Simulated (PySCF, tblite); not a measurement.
# C₇H₁₄BBr: geometry, infrared bands and NMR shifts

Wanted: the infrared bands and NMR shifts of C₇H₁₄BBr (`CCCB(Br)C1CCC1`), by calculation.

Programs: tblite 0.8.0 and PySCF 2.14.0, with density-fitted response routines of our own. Each step states its level of theory. These are calculated values for one molecule in the gas phase, unless marked as measured. Atoms are numbered from 0 throughout.

## (1) The starting structure

23 atoms, charge 0, multiplicity 1; geometry from: force field or distance geometry start.

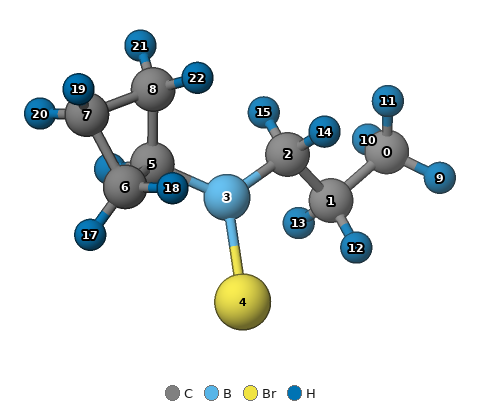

As it starts; carbon grey, boron blue, bromine yellow, hydrogen blue, atoms numbered.

## (2) Relaxing the molecule with GFN2-xTB

Job settings and geometry (Å):

```
{"job": {"kind": "relax", "xc": "GFN2-xTB", "basis": "xTB"}, "charge": 0, "multiplicity": 1}
C      3.666100     0.276700     0.333600
C      2.491000    -0.687700     0.343100
C      1.240600     0.144100     0.297600
B     -0.073900    -0.717500     0.297400
Br    -0.137100    -2.481300     1.304400
C     -1.361500    -0.309500    -0.484500
C     -2.643500    -0.598600     0.283900
C     -3.203300     0.580700    -0.500000
C     -1.788200     1.135600    -0.368000
H      4.363500    -0.006200     1.140000
H      4.072700     0.285900    -0.674400
H      3.240100     1.294900     0.577100
H      2.522300    -1.378100     1.222700
H      2.616300    -1.328300    -0.553800
H      1.226700     0.795500     1.199900
H      1.317500     0.729500    -0.634200
H     -1.429700    -0.651000    -1.526900
H     -3.112900    -1.578900     0.084500
H     -2.454200    -0.362100     1.361600
H     -3.986800     1.159900     0.000300
H     -3.382600     0.339500    -1.571700
H     -1.514200     1.779900    -1.223500
H     -1.673700     1.604100     0.646900
```

Command:

```
OMP_NUM_THREADS=1 python probes_run.py task.json out
```

This one command runs all jobs of the session in turn.

Output:

```text
step      E/eV     max force
  0    -746.07361    2.223
  1    -746.40395    1.252
  2    -746.63450    0.752
  3    -746.75829    0.649
  4    -746.81154    0.627
  5    -746.87117    0.472
  6    -746.90211    0.512
  7    -746.94245    0.467
  8    -746.96608    0.434
  9    -746.98923    0.319
 10    -747.01124    0.401
 11    -747.03800    0.383
 12    -747.06684    0.483
 13    -747.09149    0.349
 14    -747.10728    0.277
 15    -747.11743    0.181
 16    -747.12462    0.176
 17    -747.12979    0.143
 18    -747.13397    0.146
 19    -747.13804    0.153
 20    -747.14208    0.207
 21    -747.14562    0.166
 22    -747.14861    0.115
 23    -747.15177    0.122
 24    -747.15603    0.183
 25    -747.16138    0.231
 26    -747.16673    0.178
 27    -747.17158    0.128
 28    -747.17660    0.163
 29    -747.18245    0.231
 30    -747.18878    0.196
 31    -747.19470    0.179
 32    -747.20081    0.203
 33    -747.20892    0.261
 34    -747.21947    0.320
 35    -747.22982    0.221
 36    -747.23665    0.224
 37    -747.23090    0.447
 38    -747.24461    0.208
 39    -747.24777    0.148
 40    -747.25478    0.125
 41    -747.25739    0.119
 42    -747.26074    0.116
 43    -747.26325    0.111
 44    -747.26545    0.086
 45    -747.26740    0.096
 46    -747.26880    0.079
 47    -747.26982    0.047
 48    -747.27049    0.049
 49    -747.27120    0.048
 50    -747.27158    0.046
 51    -747.27192    0.039
 52    -747.27227    0.038
 53    -747.27266    0.037
 54    -747.27297    0.030
 55    -747.27317    0.021
 56    -747.27331    0.021
 57    -747.27343    0.019
 58    -747.27353    0.023
 59    -747.27362    0.023
 60    -747.27371    0.020
 61    -747.27381    0.023
 62    -747.27389    0.020
 63    -747.27395    0.014
 64    -747.27400    0.012
 65    -747.27404    0.014
 66    -747.27409    0.017
 67    -747.27414    0.017
 68    -747.27419    0.017
 69    -747.27426    0.020
 70    -747.27435    0.023
 71    -747.27445    0.024
 72    -747.27457    0.026
 73    -747.27472    0.025
 74    -747.27489    0.026
 75    -747.27504    0.028
 76    -747.27517    0.025
 77    -747.27531    0.025
 78    -747.27545    0.029
 79    -747.27560    0.026
 80    -747.27572    0.024
 81    -747.27580    0.019
 82    -747.27586    0.016
 83    -747.27591    0.015
 84    -747.27595    0.011
 85    -747.27596    0.008
```

Hardware: 1 thread of Arm Neoverse N1, shared host.

The steps of the relaxation: (not every step is listed)

```
step  energy from step 0 (eV)  largest force (eV/Å)
   0                   0.0000                2.2229
   1                  -0.3303                1.2522
   2                  -0.5609                0.7516
   3                  -0.6847                0.6486
   4                  -0.7379                0.6274
   5                  -0.7976                0.4721
   6                  -0.8285                0.5116
   7                  -0.8688                0.4665
   8                  -0.8925                0.4343
  15                  -1.0438                0.1809
  22                  -1.0750                0.1155
  29                  -1.1088                0.2312
  36                  -1.1630                0.2239
  43                  -1.1896                0.1109
  50                  -1.1980                0.0456
  57                  -1.1998                0.0192
  64                  -1.2004                0.0121
  71                  -1.2008                0.0244
  78                  -1.2018                0.0291
  80                  -1.2021                0.0237
  81                  -1.2022                0.0190
  82                  -1.2022                0.0159
  83                  -1.2023                0.0153
  84                  -1.2023                0.0107
  85                  -1.2024                0.0078
```

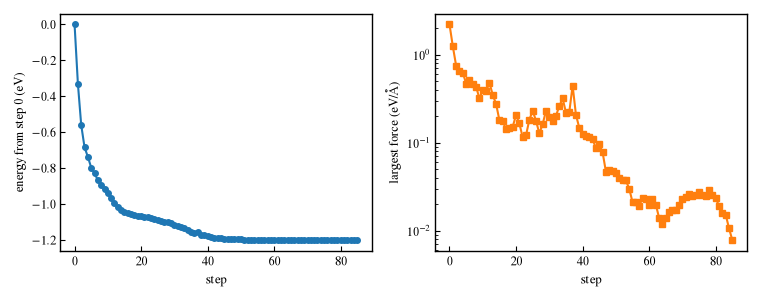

Energy and largest force along the relaxation.

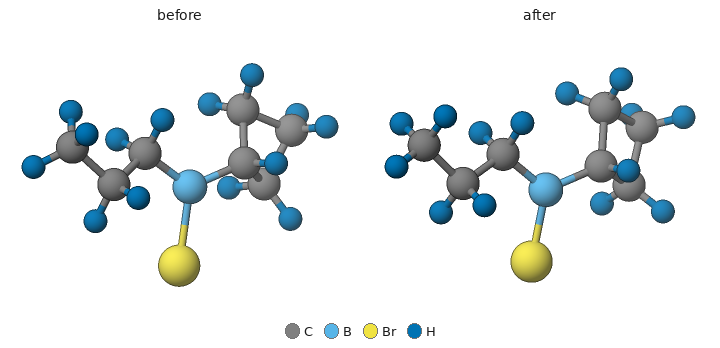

Before and after, at one scale.

Distances of close pairs at the start and the end, largest changes first:

```
  bond  before (Å)  after (Å)  change (Å)
B3–Br4       2.032      1.883      -0.149
C0–H11       1.130      1.088      -0.042
 C5–C8       1.511      1.550      +0.038
C8–H22       1.124      1.089      -0.035
 C1–C2       1.502      1.535      +0.032
C6–H18       1.119      1.089      -0.030
 C5–C6       1.522      1.549      +0.026
C1–H12       1.119      1.092      -0.026
```

The end geometry stands in the next job.

## (3) Harmonic vibrations with GFN2-xTB

Job settings and geometry (Å):

```
{"job": {"kind": "ir", "xc": "GFN2-xTB", "basis": "xTB"}, "charge": 0, "multiplicity": 1}
C      3.743035     0.327002     0.393722
C      2.561116    -0.628080     0.503417
C      1.226644     0.085663     0.248025
B     -0.077195    -0.804489     0.324160
Br    -0.103247    -2.371213     1.368028
C     -1.380093    -0.402539    -0.464778
C     -2.783696    -0.699335     0.118868
C     -3.237648     0.708337    -0.292034
C     -1.782135     1.087939    -0.598570
H      4.677872    -0.200604     0.568375
H      3.782896     0.775364    -0.597321
H      3.659238     1.126772     1.126999
H      2.554211    -1.078885     1.498397
H      2.682996    -1.436379    -0.222347
H      1.126849     0.885328     0.994484
H      1.281609     0.605718    -0.713932
H     -1.311033    -0.842940    -1.468198
H     -3.322262    -1.528534    -0.336042
H     -2.772202    -0.845388     1.198402
H     -3.726613     1.294822     0.483056
H     -3.866932     0.706357    -1.179778
H     -1.601253     1.546356    -1.568718
H     -1.336911     1.715711     0.171742
```

Output:

```text
mode    cm-1     km/mol
  1      16.3      0.22
  2      30.2      0.46
  3      70.2      1.17
  4      81.8      0.03
  5      94.0      0.41
  6     126.1      2.05
  7     210.5      1.06
  8     235.1      0.07
  9     273.0      1.12
 10     306.7      0.76
 11     320.8      3.12
 12     510.0     21.33
 13     541.4      4.56
 14     695.2     19.37
 15     718.9     50.74
 16     809.2     11.83
 17     821.2      0.24
 18     834.2      4.42
 19     913.5     36.88
 20     929.1     16.82
 21     984.0      8.20
 22     994.9      0.41
 23    1023.2     46.13
 24    1030.8     32.40
 25    1040.4      5.47
 26    1053.2     16.62
 27    1078.1     27.99
 28    1091.4     16.50
 29    1119.3     12.58
 30    1146.5     48.27
 31    1184.1      3.59
 32    1193.0     13.49
 33    1208.5      3.76
 34    1216.7      2.03
 35    1233.9     18.07
 36    1251.8      0.78
 37    1262.5      0.12
 38    1268.9     22.75
 39    1285.5     14.58
 40    1290.3     10.44
 41    1362.3      8.95
 42    1419.0      0.99
 43    1465.7     10.07
 44    1477.8      0.33
 45    1484.5      0.09
 46    1496.1      1.52
 47    1499.4      0.38
 48    1505.3      3.16
 49    1506.7      1.44
 50    2892.0     18.04
 51    2900.7     25.19
 52    2953.2     10.14
 53    2966.0     33.41
 54    2982.7     44.73
 55    2990.0     16.18
 56    2996.2      0.45
 57    3009.8      9.39
 58    3011.5     83.56
 59    3014.8     82.46
 60    3019.4     60.11
 61    3024.8     56.14
 62    3029.3     43.64
 63    3038.0     33.48
```

Which atoms move in the most intense modes:

```
cm⁻¹  km/mol                                   atoms
 719    50.7             H14 18 %, H15 15 %, C2 12 %
1023    46.1             H14 15 %, H16 12 %, B3 11 %
1146    48.3              C5 20 %, H16 15 %, B3 15 %
2983    44.7                      H12 73 %, H13 19 %
3012    83.6  H21 36 %, H17 25 %, H18 18 %, H22 13 %
3015    82.5                      H19 59 %, H22 19 %
3019    60.1                                H20 67 %
3025    56.1                      H10 62 %, H11 28 %
```

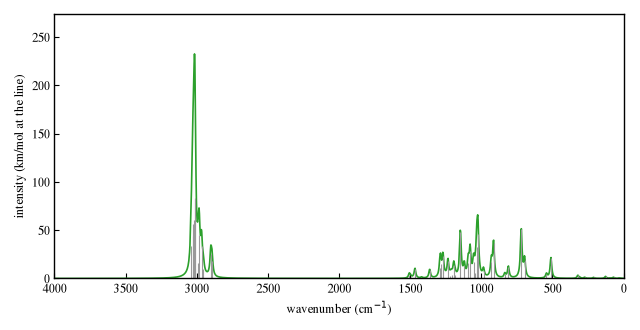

The infrared spectrum from these modes, unscaled. Lines are broadened to a width of 14 cm⁻¹ (Lorentzian).

## (4) NMR shieldings: PBE0/pcSseg-1

Same as in step 3 but for these lines:

```diff
@@ -1,2 +1,2 @@
-{"job": {"kind": "ir", "xc": "GFN2-xTB", "basis": "xTB"}, "charge": 0, "multiplicity": 1}
+{"job": {"kind": "nmr", "xc": "PBE0", "basis": "pcSseg-1"}, "charge": 0, "multiplicity": 1}
 C      3.743035     0.327002     0.393722
```

Level: GIAO PBE0/pcSseg-1 NMR shielding, non-relativistic, gas phase.

Output:

```text
coarse grid: 83384 points
cycle   1  E = -2873.1455486972  dE = -2.661e-01  |g| = 8.283e-01  |ddm| = 4.293e+00
cycle   2  E = -2873.1342420657  dE =  1.131e-02  |g| = 6.425e-01  |ddm| = 9.281e-01
cycle   3  E = -2873.2094295623  dE = -7.519e-02  |g| = 1.646e-01  |ddm| = 6.447e-01
cycle   4  E = -2873.2161124352  dE = -6.683e-03  |g| = 2.733e-02  |ddm| = 1.799e-01
cycle   5  E = -2873.2162759677  dE = -1.635e-04  |g| = 1.027e-02  |ddm| = 3.666e-02
cycle   6  E = -2873.2163031180  dE = -2.715e-05  |g| = 1.488e-03  |ddm| = 1.062e-02
cycle   7  E = -2873.2163034845  dE = -3.665e-07  |g| = 6.384e-04  |ddm| = 1.811e-03
final grid: 177952 points
cycle   8  E = -2873.2162852475  dE = -3.013e-08  |g| = 8.391e-04  |ddm| = 2.553e-03
cycle   9  E = -2873.2162851162  dE =  1.313e-07  |g| = 1.115e-03  |ddm| = 1.829e-03
cycle  10  E = -2873.2162854167  dE = -3.005e-07  |g| = 6.205e-05  |ddm| = 1.057e-03
cycle  11  E = -2873.2162854177  dE = -1.053e-09  |g| = 8.295e-06  |ddm| = 6.653e-05
cycle  12  E = -2873.2162854178  dE = -2.956e-11  |g| = 3.345e-06  |ddm| = 1.336e-05
converged SCF energy = -2873.2162854178

GIAO shielding tensors (ppm)
atom      isotropic    diamagn.    paramagn.     s11        s22        s33       span
  0 C      167.350     244.239     -76.889    154.378    160.054    187.619     33.242
  1 C      162.412     245.840     -83.428    151.734    162.556    172.946     21.211
  2 C      151.428     255.752    -104.324    130.857    147.457    175.970     45.113
  3 B       12.724     187.095    -174.371    -51.430     -2.240     91.844    143.274
  4 Br    2186.288    3126.581    -940.294   1512.785   2183.894   2862.185   1349.400
  5 C      147.860     249.228    -101.368    138.649    141.857    163.073     24.424
  6 C      158.815     250.770     -91.955    138.485    155.637    182.323     43.837
  7 C      167.649     254.588     -86.939    156.254    167.021    179.673     23.419
  8 C      160.295     246.438     -86.143    140.558    158.503    181.823     41.265
  9 H       30.348      25.777       4.571     25.324     27.672     38.048     12.724
 10 H       30.801      28.728       2.073     26.459     29.135     36.807     10.349
 11 H       30.790      28.396       2.394     26.868     28.933     36.568      9.700
 12 H       29.669      31.183      -1.514     22.910     31.405     34.690     11.780
 13 H       30.455      31.129      -0.674     25.142     31.362     34.860      9.719
 14 H       30.534      34.391      -3.856     26.655     30.513     34.435      7.780
 15 H       30.105      36.095      -5.990     24.973     31.285     34.059      9.086
 16 H       29.242      32.521      -3.279     27.506     28.349     31.870      4.364
 17 H       29.324      30.238      -0.915     25.022     28.098     34.852      9.830
 18 H       29.368      31.494      -2.127     25.114     30.731     32.257      7.143
 19 H       29.932      29.555       0.377     26.370     26.553     36.873     10.503
 20 H       29.592      29.913      -0.321     26.299     27.214     35.261      8.962
 21 H       29.321      31.402      -2.080     25.242     27.717     35.005      9.763
 22 H       29.592      32.483      -2.892     25.703     30.004     33.069      7.365
```

Wall time 2.3 min (1 thread of Arm Neoverse N1, shared host); peak memory 1.2 GiB.

Shifts follow as δ = σ(reference) − σ, with reference shieldings (ppm) from runs at the same level and on the same kind of geometry: ¹H TMS 31.72, ¹³C TMS 186.9, ¹¹B BF3·OEt2 100.1, ⁷⁹Br HBr 2622. The references are single molecules in the gas phase. Atoms listed in one row are averaged.

```
       atoms                         environment  σ (ppm)  δ (ppm)  δ scaled to CDCl3
          C5                  sp3 CH bonded to B    147.9     39.1               36.2
          C2                 sp3 CH2 bonded to B    151.4     35.5               32.7
      C6, C8                   sp3 CH2 in a ring    159.6     27.4               24.8
          C1                             sp3 CH2    162.4     24.5               22.0
          C0                       methyl carbon    167.4     19.6               17.2
          C7                   sp3 CH2 in a ring    167.6     19.3               16.9
         H16   hydrogen on an sp3 CH bonded to B    29.24     2.48               2.44
    H17, H21    hydrogen on an sp3 CH2 in a ring    29.32     2.39               2.36
    H18, H22    hydrogen on an sp3 CH2 in a ring    29.48     2.24               2.21
         H20    hydrogen on an sp3 CH2 in a ring    29.59     2.13               2.11
         H19    hydrogen on an sp3 CH2 in a ring    29.93     1.79               1.79
    H12, H13              hydrogen on an sp3 CH2    30.06     1.66               1.67
    H14, H15  hydrogen on an sp3 CH2 bonded to B    30.32     1.40               1.42
H9, H10, H11         hydrogen on a methyl carbon    30.65     1.07               1.11
          B3             boron bonded to 2 C, Br     12.7     87.3                  –
         Br4                 bromine bonded to B     2186      436                  –
```

The scaled column applies a straight-line fit of computed shieldings to shifts measured in CDCl3, with any fitted terms for Cl, Br or S neighbours (root-mean-square error 0.16 ppm for H, 1.9 ppm for C).

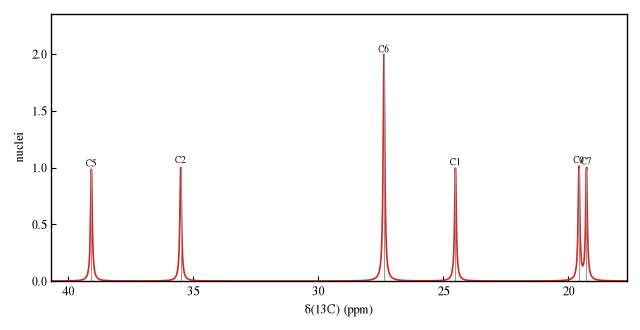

¹³C lines at the computed shifts, without couplings. Lines are broadened to a width of 0.08 ppm (Lorentzian).

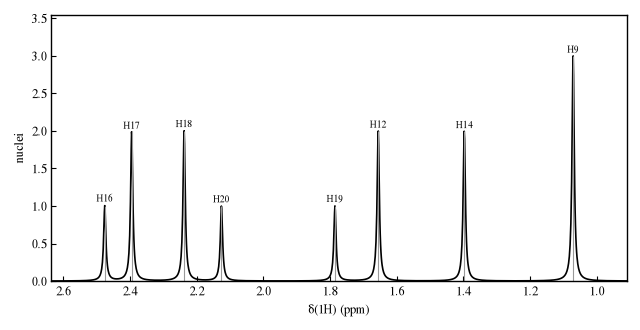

¹H lines at the computed shifts, without couplings. Lines are broadened to a width of 0.01 ppm (Lorentzian).

Charges from the same density, by scheme (e):

```
 atoms  Mulliken    IAO  Hirshfeld  ESP fit
    C0     -0.26  -0.41      -0.12    -0.45
    C1     -0.28  -0.24      -0.07     0.25
    C2     -0.47  -0.40      -0.14     0.14
    B3      0.65   0.18       0.17    -0.14
   Br4     -0.25  -0.02      -0.03    -0.13
    C5     -0.50  -0.25      -0.10     0.43
C6, C8     -0.18  -0.26      -0.07    -0.25
    C7     -0.21  -0.26      -0.07     0.13
```

Hirshfeld charges:

C0 -0.12; C1 -0.07; C2 -0.14; B3 0.17; Br4 -0.03; C5 -0.10; C6 -0.08; C7 -0.07; C8 -0.07; H9 0.04; H10 0.04; H11 0.04; H12 0.03; H13 0.03; H14 0.05; H15 0.04; H16 0.05; H17 0.03; H18 0.03; H19 0.04; H20 0.04; H21 0.04; H22 0.04

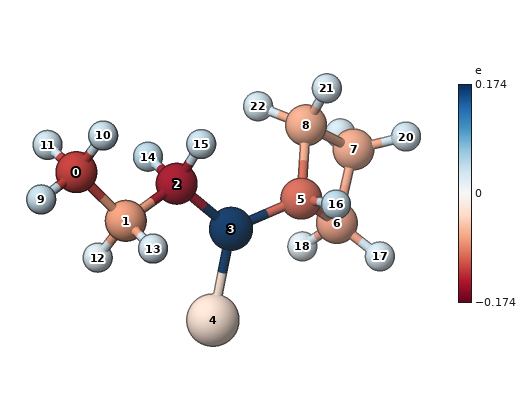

Hirshfeld charges, as colours on the atoms.

Mayer bond orders: C0–C1 1.06, C1–C2 1.03, C2–B3 0.99, B3–Br4 1.10, B3–C5 0.94, C5–C6 1.03, C6–C7 1.05, C7–C8 1.05, C8–C5 1.02.

Ring of atoms C5, C6, C7, C8: NICS(0) -0.2, NICS(1) -0.1, NICS(1)zz 5.5 ppm (means of both faces).

Orbitals, density, ELF and potential are computed afterwards from the orbital file.

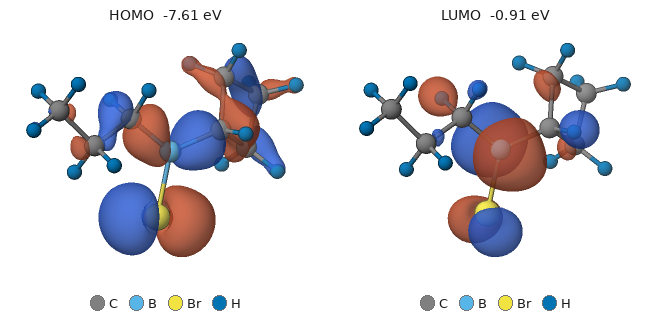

PBE0/pcSseg-1 orbitals near the gap, drawn at the value that encloses 70 % of each; the two colours are the two signs.

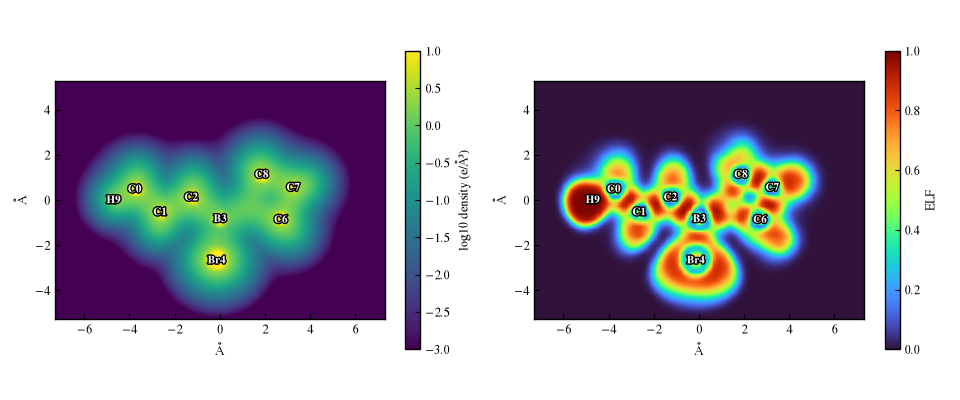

Density (left) and ELF (right) in a plane through or near 9 of the atoms.

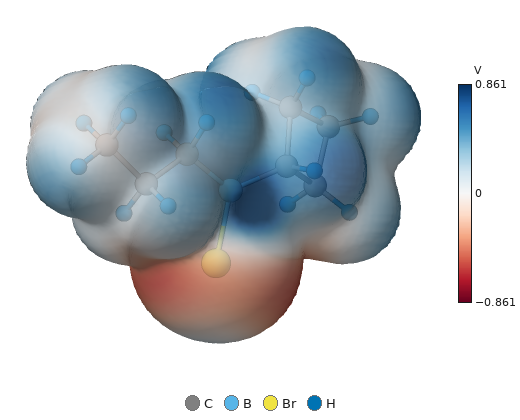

Electrostatic potential on the surface of density 0.002 e/bohr³; red is low, blue high. It runs from -0.57 V near Br4 to 0.86 V near B3.

## (5) What came out

```
                                                               quantity                                               value
                              strongest single infrared mode (GFN2-xTB)                                3012 cm⁻¹, 84 km/mol
                                           zero-point energy (GFN2-xTB)                                      123.7 kcal/mol
¹³C shifts against TMS (PBE0/pcSseg-1, means over atoms taken as alike)              39.1, 35.5, 27.4, 24.5, 19.6, 19.3 ppm
 ¹H shifts against TMS (PBE0/pcSseg-1, means over atoms taken as alike)  2.48, 2.39, 2.24, 2.13, 1.79, 1.66, 1.40, 1.07 ppm
                            ¹¹B shifts against BF3·OEt2 (PBE0/pcSseg-1)                                            87.3 ppm
                                ⁷⁹Br shifts against HBr (PBE0/pcSseg-1)                                             436 ppm
                                  surface potential, least and greatest                                  -0.57 V and 0.86 V
```

In words: Over 85 steps the energy fell by 1.202 eV; of the close pairs, B3–Br4 changed most, 2.032 to 1.883 Å. No mode is imaginary among the 63: a minimum at this level. GFN2-xTB is a fitted tight-binding method: band positions and strengths are rough. Its intensities can rank the bands wrongly. At PBE0/pcSseg-1: The largest span, 1349 ppm, is at Br4, where the paramagnetic term is -940 ppm. At PBE0/pcSseg-1, counted by nearest atom on the grid, the HOMO lies on Br4 43 %; C5 13 %, the LUMO on B3 56 %; Br4 14 %. Spin-orbit coupling is left out, which matters for shieldings and couplings at and beside the heavy atoms.
